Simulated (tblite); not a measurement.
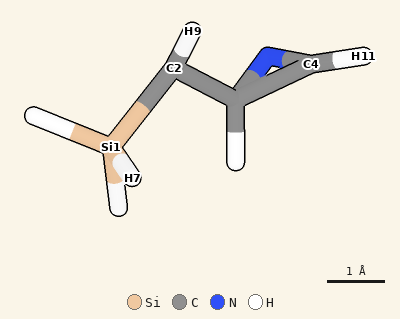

This is the input geometry for a relaxation of C₃H₆NSi (multiplicity 2). Style: stick. Shown from a free direction.

Theory: GFN2-xTB geometry optimisation, gas phase in tblite 0.8.0.

```xyz
11

Si   -1.8125   -0.0275    0.0861
C    -0.2312    0.3109   -0.8394
C     0.8933   -0.4066   -0.1221
C     2.2599    0.1600   -0.1442
N     2.0164   -0.9004   -0.8458
H    -2.8626   -0.1610   -0.9523
H    -2.1379    1.0342    1.0511
H    -1.6358   -1.2933    0.8185
H    -0.0511    1.3564   -1.0694
H     0.6491   -0.9964    0.7892
H     2.9179    0.9264    0.2422
```

Question: What does the optimiser find from here?

Answer: The energy falls by 18.1 kcal/mol in 46 geometry steps. The largest moves after the best rigid fit, 0.36 Å, are those of C2 and H9. Largest moves by element: C 0.36 Å, H 0.35 Å, N 0.30 Å, Si 0.11 Å. Near-neighbour distances that change, for instance: C3–N5 1.424 → 1.540 Å, C2–C3 1.515 → 1.425 Å, C4–N5 1.295 → 1.244 Å, C3–H10 1.113 → 1.084 Å. Among the angles between lasting bonds that change: Si1–C2–C3 108.0° → 124.2°, N5–C4–H11 152.7° → 144.8°, C3–C4–N5 61.4° → 68.3°.

Final geometry:

```xyz
11

Si   -1.9063   -0.0060    0.1305
C    -0.1880    0.3050   -0.4861
C     0.9661   -0.3962   -0.0315
C     2.3148    0.1969   -0.1493
N     2.1173   -0.6724   -1.0164
H    -2.8357   -0.0481   -1.0014
H    -2.3353    1.0699    1.0371
H    -1.9306   -1.2724    0.8635
H    -0.0123    1.0525   -1.2477
H     0.8224   -1.1669    0.7173
H     2.9931    0.9404    0.1977
```

The end point in the same view:

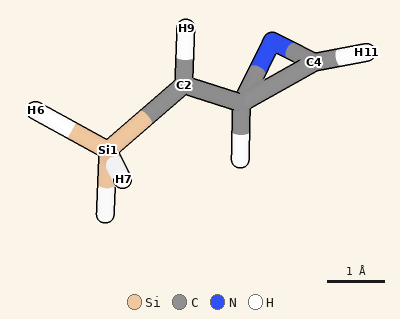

Cost: the GFN2-xTB geometry optimisation behind this (11 atoms in its input) took 0.16 s on one thread of Arm Neoverse V2, with a peak memory of 0.18 GiB. The host was shared with other jobs, which can slow a run.
